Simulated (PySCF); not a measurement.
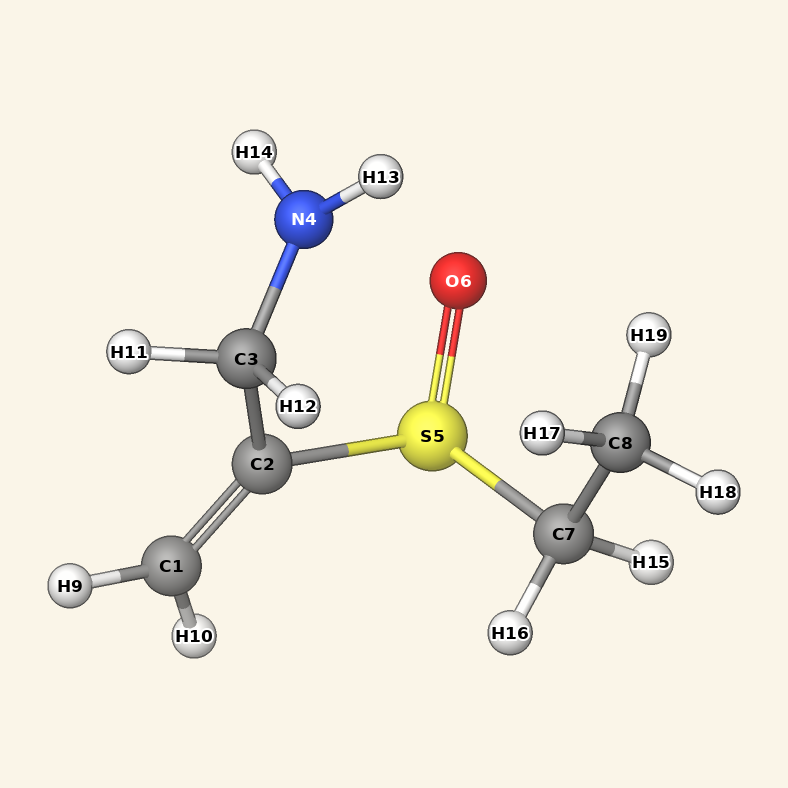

State: charge +1, doublet. Computed geometry: GFN2-xTB optimisation. No frequency run is at hand to confirm it as a minimum. Method: UKS B3LYP, pcH-1 on C H N O S, non-relativistic (PySCF 2.14.0). Fermi-contact and spin-dipolar terms alone, no spin-orbit part.

### Which nucleus has the largest dipolar (anisotropic) hyperfine coupling?

17O at O6: principal values −118.8, 58.2, 60.6 MHz.

List the isotropic and dipolar parts for the nuclei with the largest dipolar parts, one of each equivalent set.

```tsv
atom	isotope	a_iso (MHz)	dipolar part (MHz)
O6	17O	−57.0	−118.8, 58.2, 60.6
N4	14N	33.7	−27.4, −27.3, 54.7
H13	1H	−39.9	−32.1, −7.3, 39.4
H14	1H	−39.0	−31.4, −6.9, 38.3
C2	13C	−14.2	−12.7, −9.6, 22.2
S5	33S	13.9	−11.6, −6.3, 17.9
H11	1H	124.9	−4.4, −2.9, 7.2
H12	1H	2.9	−3.2, −2.8, 6.0
```

Cost: the PySCF run behind this (19 atoms in its input) took 2.4 min of wall time on one thread of Arm Neoverse V2, with a peak memory of 1 GiB. The host was shared with other jobs.
